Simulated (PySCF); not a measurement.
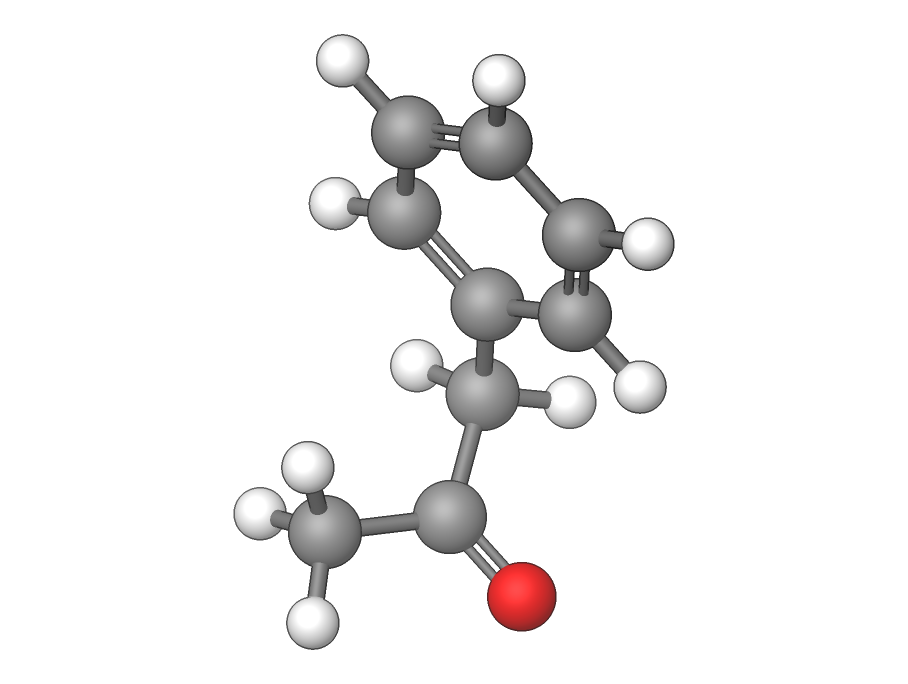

A ball-and-stick model of a molecule. Multiple sticks mark multiple bonds (one Kekulé form). Colours: carbon grey, oxygen red, hydrogen white.

The computed structure is the end point of a PBE0-D3(BJ)/def2-SVP optimisation. No frequency run is at hand to confirm it as a minimum.

**Count the atoms of each element.**

C₉H₁₀O, 20 atoms: 9 carbon, 10 hydrogen and 1 oxygen.

**What is the point group of this geometry?**

C1.

**Count the bonded pairs by element.**

10 C–H, 9 C–C, 1 C–O.

**Name functional groups in it.**

Among them: ketone.

More results for the same structure follow; atom numbers are the same in all pictures, views and colours differ.

## Dipole moment

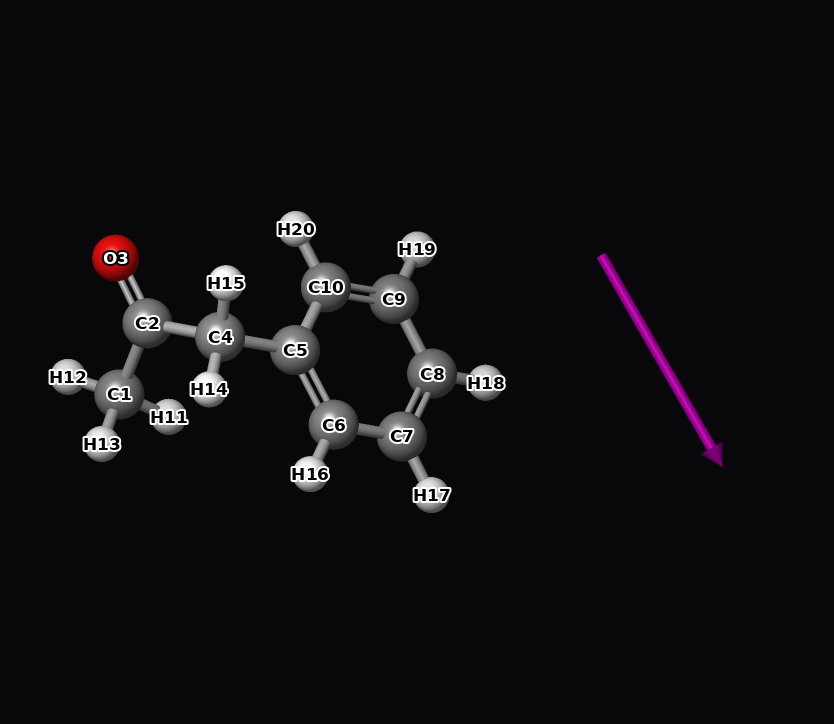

The arrow beside the molecule shows the direction of the dipole moment, from the negative to the positive end (its length means nothing). No frequency run is at hand to confirm it as a minimum. Properties computed with B3LYP/def2-SVPD, gas phase (PySCF 2.14.0).

**Estimate the dipole moment.**

2.97 D; it points from the side of O3 to the side of H17 (the outermost atoms at the two ends).

## Excitation

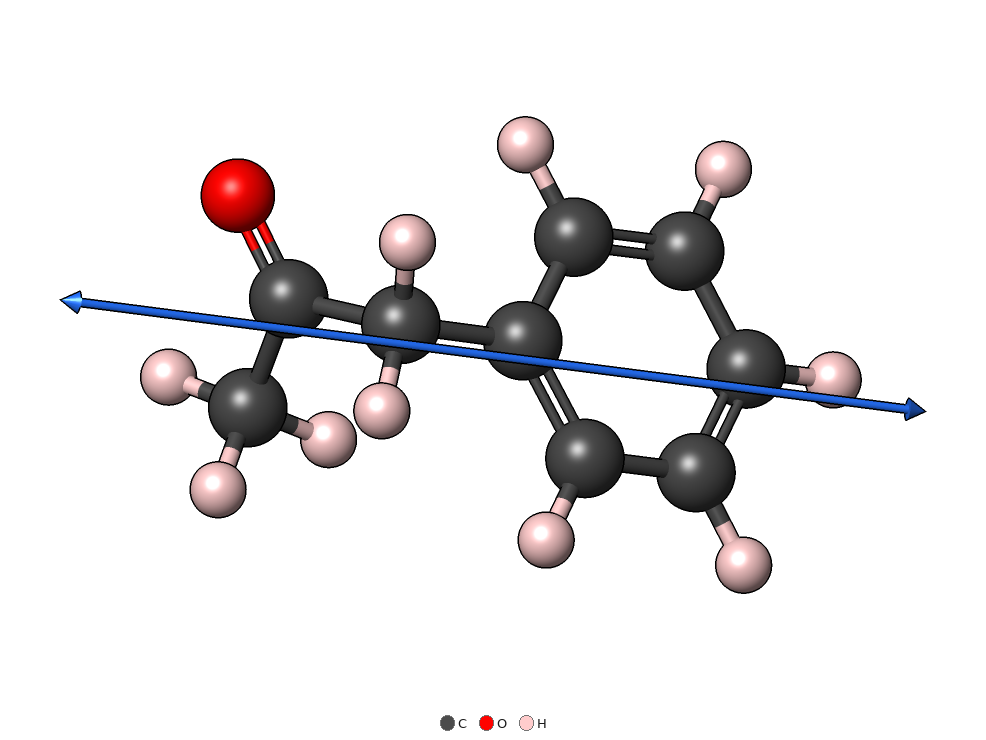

The double arrow shows the direction of the transition dipole to excited singlet state 3 (its length means nothing). No frequency run is at hand to confirm it as a minimum. Level of theory: TDDFT B3LYP/def2-SVPD, vertical, gas phase, core orbitals frozen in the response (PySCF 2.14.0).

**Give its energy, strength and character.**

5.51 eV (225 nm), oscillator strength 0.083, of mixed character, with the largest part HOMO−2 → LUMO (weight 0.41); transition dipole 1.99 D.

## NMR shielding

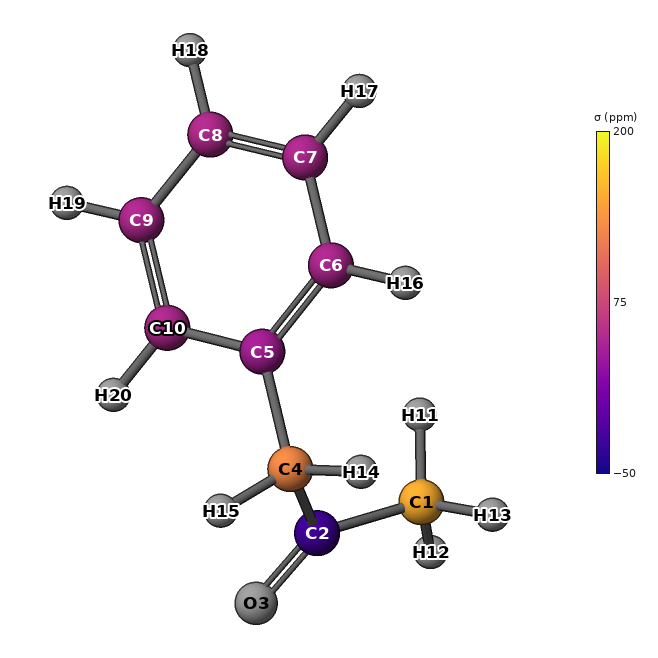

Atoms are coloured by their isotropic NMR shieldings (C only, the others grey). No frequency run is at hand to confirm it as a minimum. Properties computed with GIAO PBE0/pcSseg-1 NMR shielding, non-relativistic, gas phase (PySCF 2.14.0).

**Which C atom is the most shielded (lowest chemical shift)?**

C1 (155.8 ppm).

**Which C atom is the least shielded (highest chemical shift)?**

C2 (−24.0 ppm).

**How wide is the range of C shifts?**

179.8 ppm.

Give the isotropic NMR shieldings of the C atoms atom by atom.

```
atom  σ (ppm)
  C1    155.8
  C2    −24.0
  C4    129.9
  C5     42.8
  C6     49.0
  C7     49.6
  C8     51.6
  C9     49.7
 C10     50.2
```

Wall time of the runs with 20 atoms in the input: PBE0/pcSseg-1 NMR shielding, 39 s; PBE0-D3(BJ)/def2-SVP geometry optimisation, 2 min; TDDFT B3LYP/def2-SVPD, 9 min. They ran on one thread (processor not recorded). This isn't a like-for-like benchmark.
